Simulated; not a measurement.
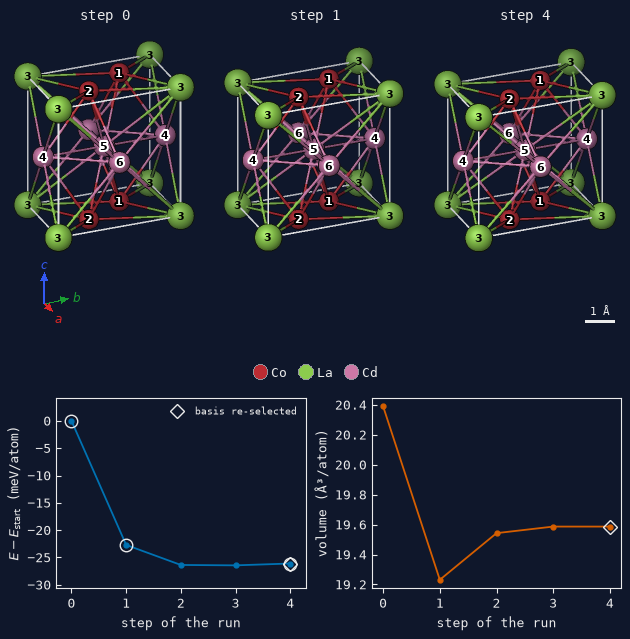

Frames of a relaxation of solid LaCd3Co2 (a generated structure, set up in P6/mmm), marked on the history of the run. A ball-and-stick model of the cell of the calculation, reduced to other axes, seen slightly off an axis. Lengths and directions refer to the drawn axes.

Computed with an electronic-structure code, DFT, PAW plane waves, r2SCAN.

The input:
```yaml
crystal:
  lattice:
    - [2.79076, 4.833737, 0.0]
    - [-2.79076, 4.833737, 0.0]
    - [0.0, 0.0, 4.534421]
  atoms:
    - { symbol: Co, position: [0.3333, 0.3334, 0.0] }
    - { symbol: Co, position: [0.6666, 0.6667, 0.0] }
    - { symbol: La, position: [0.0, 0.0, 0.0] }
    - { symbol: Cd, position: [0.5, 0.5, 0.5] }
    - { symbol: Cd, position: [0.5, 0.0, 0.5] }
    - { symbol: Cd, position: [0.0, 0.5, 0.5] }
  symmetry: { tolerance: 0.0003 }
kpoints:
  mp_grid: { grid: [4, 4, 4], shift: [0, 0, 0] }
magnetization:
  spin_polarized: false
scf:
  occupations: { method: fermi_dirac }
hamiltonian:
  pseudopotentials: { kind: paw }
  xc: r2scan
basis:
  ecutwfc: 500
output:
  forces: true
  stress: true
  eigenvalues: true
relax:
  max_steps: 40
  cell: {}
```

Launched with:
```bash
dft run input.yaml --threads 1 --pin off --max-ram 2560MiB --backend cpu --events-out ev --progress --plain --runs-dir out
```

Q: Describe the path.

A: Over 3 accepted moves (4 points after the start) the energy falls by 26.1 meV per atom. All forces vanish by symmetry, so only the cell relaxes. The pressure goes from −3.52 to 0.01 GPa. The SCF was repeated once at an unchanged geometry on a basis and grid sized afresh for the cell, which shifted the energy by 0.3 meV per atom at most. The atoms keep their places relative to the cell (all moves are under 0.005 Å). Cell: a = b 5.582 → 5.644 Å (+1.1 %), c 4.534 → 4.261 Å (−6.0 %). Volume −3.9 %. Some distances before and after: Co1–Cd4 2.781 → 2.682 Å, La3–Cd4 3.596 → 3.536 Å, Co1–La3 3.222 → 3.258 Å, Cd4–Cd5 2.791 → 2.822 Å. The space group stays P6/mmm (No. 191). Energy changes below include the shifts from bases selected anew. From step 0 to 1: volume −5.7 %, energy −22.7 meV per atom. From step 1 to 4: volume +1.8 %, energy −3.4 meV per atom.

```tsv
step	E − E(0), meV/atom	pressure, GPa	volume, Å³/atom	note
0	0.00	-3.52	20.389	
1	-22.71	1.66	19.231	
2	-26.37	0.21	19.543	
3	-26.44	0.03	19.587	
4	-26.10	0.01	19.587	same geometry, new basis
```

The run behind this (6 atoms in its input) took 41 s on one thread of Intel Xeon 6975P-C (Granite Rapids), with a peak memory of 0.86 GiB. The host was shared, and the program was a development build.
